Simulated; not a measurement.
```xyz
6

C     1.0028    0.5859    0.7931
Cl    0.8857   -1.0043   -0.1378
F    -1.5648    1.6414   -0.5672
Sn   -1.2445    0.4726    1.0061
H     1.6820    0.4170    1.6489
H     1.3941    1.3465    0.0927
```

Geometry: PBE-D3(BJ)/def2-SVP; core potentials replace the inner electrons of Sn.

All numbers below come from isolated molecule in a Gaussian basis; Kohn-Sham density functional theory, functional PBE0.

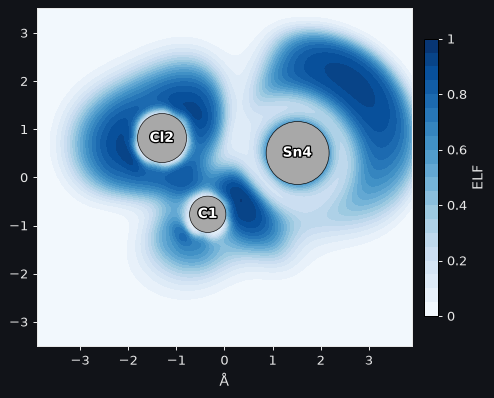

CH2ClFSn. ELF on the plane of atoms C1, Cl2 and Sn4. Grey discs cover the atomic cores.

**Describe what can be read from this map.**

- The plane passes through C, Cl and Sn nuclei.
- C–Cl (1.85 Å): the ELF peaks at about 0.85 between the atoms (a covalent bond).
- C–Sn (2.26 Å): the ELF peaks at about 0.95 in the valence shell of C, 0.7 Å from its nucleus, and drops to about 0.20 between the two atoms.
- Sn–Cl (2.83 Å): the ELF peaks at about 0.75 in the valence shell of Cl, 0.8 Å from its nucleus, and drops to about 0.10 between the two atoms.
- The ELF also peaks beside Cl2, away from the bonds: lone-pair regions.

Cost: the run behind this (6 atoms in its input) took 6.6 s of wall time on 2 threads of Intel Xeon Platinum 8259CL (Skylake/Cascade Lake). Command: `dft run input.yaml --threads 2 --pin off --max-ram 4350MiB --events-out events.jsonl --progress --plain --runs-dir runs`. The host was shared, so the time is rough. The program was a development build.
